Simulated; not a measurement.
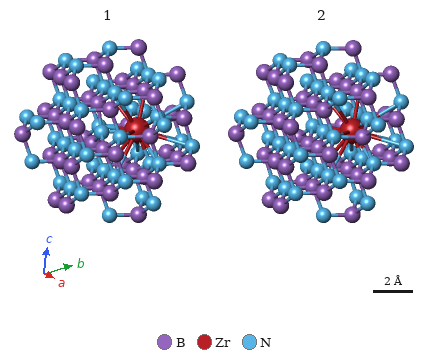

Two geometries of a defect cell of composition B$_{63}$ZrN$_{64}$, drawn at one scale. One is the start of a relaxation, the other its converged end. The picture is a ball-and-stick view of the atoms within 5.0 Å of the atom that moves most (axes of the cell of the calculation (origin shifted)), seen slightly off an axis.

Level of theory: DFT, PBEsol, PAW, plane waves. Settings: plane-wave cutoff 420 eV; k-point mesh 1 × 1 × 1; mesh shifted by (0.25, 0.25, 0.25); collinear spin; atoms relaxed in a fixed cell; force threshold 0.03 eV/Å; at most 80 steps.

Q: Which one is relaxed?

A: Structure 1 is the relaxed one. The atom that moves furthest is an N atom (0.44 Å along [1 −3 1]). By element the largest moves are N 0.44 Å, Zr 0.17 Å, B 0.13 Å. The cell stays as it was. Some distances before and after: N–Zr 1.556 → 1.964 Å, N–Zr 1.540 → 1.883 Å, N–Zr 1.605 → 1.895 Å, B–Zr 2.521 → 2.735 Å. Bond angles that change, for instance: B–N–Zr 111.1° → 95.4°, B–N–Zr 111.9° → 96.2°, B–N–Zr 110.0° → 95.0°. Over 10 geometry steps the energy falls by 20.032 eV per cell of the calculation. Largest force component: 18 eV/Å at the start, 0.029 eV/Å at the end.

Run time: the run behind this (128 atoms in its input, 2 SCF iterations) took 22 s of wall time on one NVIDIA GB300 GPU, with 8 threads of Arm Neoverse V2. The command was `dft run in.yaml --threads 8 --pin off --max-ram 118750MiB --runs-dir r --events-out ev --progress --plain --backend cuda --devices 0,`. The host was shared with other jobs. The program was a development build.
